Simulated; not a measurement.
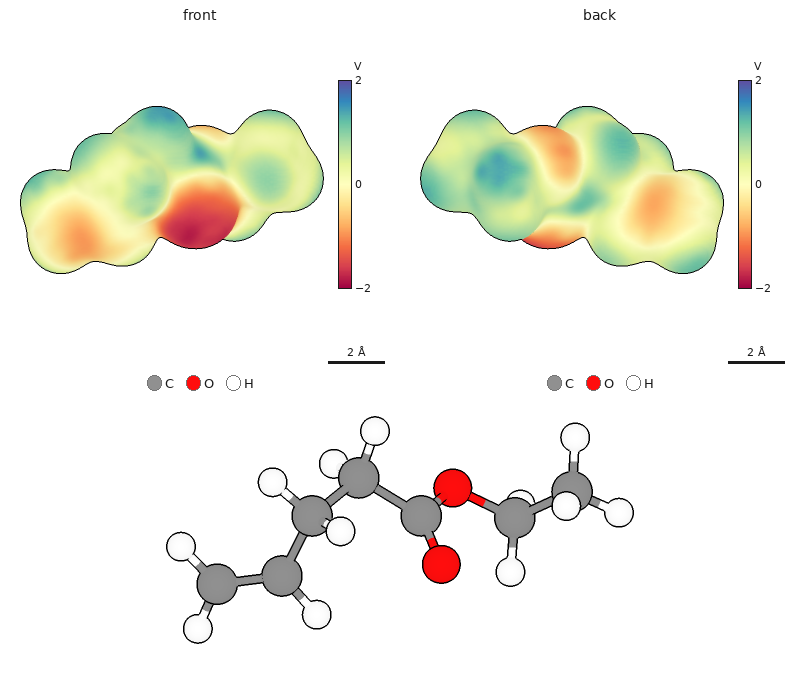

Figure 1: C$_{7}$H$_{12}$O$_{2}$ (SMILES C=CCCC(=O)OCC). The electrostatic potential painted on the density surface at 0.004 e/bohr³, seen from the front and from behind; red is negative and blue positive. The bare structure is drawn below in the same view.

Geometry: PBE0-D4/def2-TZVP.

Theory: RKS PBE0-D4/def2-TZVPP.

```xyz
21

C    -1.9082   -0.0792   -3.3707
C    -1.1484    0.3493   -2.3727
C     0.2643   -0.0750   -2.1402
C     0.4501   -0.8174   -0.8232
C     0.2459    0.0542    0.3860
O     0.2211    1.2569    0.3772
O     0.1147   -0.6868    1.4926
C    -0.0282    0.0273    2.7276
C     1.3130    0.4240    3.2940
H    -2.9309    0.2588   -3.4915
H    -1.5315   -0.7804   -4.1098
H    -1.5551    1.0567   -1.6538
H     0.9113    0.8081   -2.1326
H     0.5941   -0.7186   -2.9600
H     1.4684   -1.2157   -0.7494
H    -0.2183   -1.6787   -0.7505
H    -0.5487   -0.6682    3.3868
H    -0.6581    0.9020    2.5584
H     1.9510   -0.4514    3.4314
H     1.8172    1.1312    2.6343
H     1.1763    0.9031    4.2663
```

### Describe the electrostatic potential map.

The most negative region (about −1.7 V, or −39 kcal/mol for a unit charge) lies over O6, the most positive (about +1.4 V, or +32 kcal/mol for a unit charge) over C5, H15 and H17. O6 is a likely acceptor of a hydrogen bond.

The PBE0-D4/def2-TZVPP single point behind this (21 atoms in its input) needed 3.6 s (wall time) on one NVIDIA H100 GPU, with 4 threads of AMD EPYC 7R13. The command was `dft run in.yaml --threads 4 --pin off --events-out ev --progress --plain --max-ram 66560MiB --backend cuda --devices 0, --max-vram 37GiB`. The host and GPU were shared, so the time is rough. The program was a development build.
